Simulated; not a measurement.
```xyz
3
charge 0, multiplicity 1
H     0.5814   -0.8770    0.4853
P     0.8251    0.4674    0.0644
S     3.2941    0.9163    1.0660
```

Geometry: a fixed input geometry, not necessarily a minimum.

What structure does this define?

It has 3 atoms: 1 hydrogen, 1 phosphorus and 1 sulfur (HPS). Judged by distances it falls into 2 fragments: PH, S.

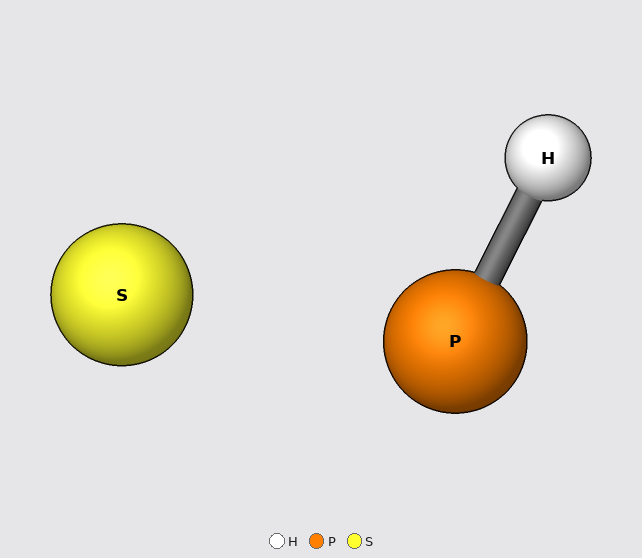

Source: calculation with the program.
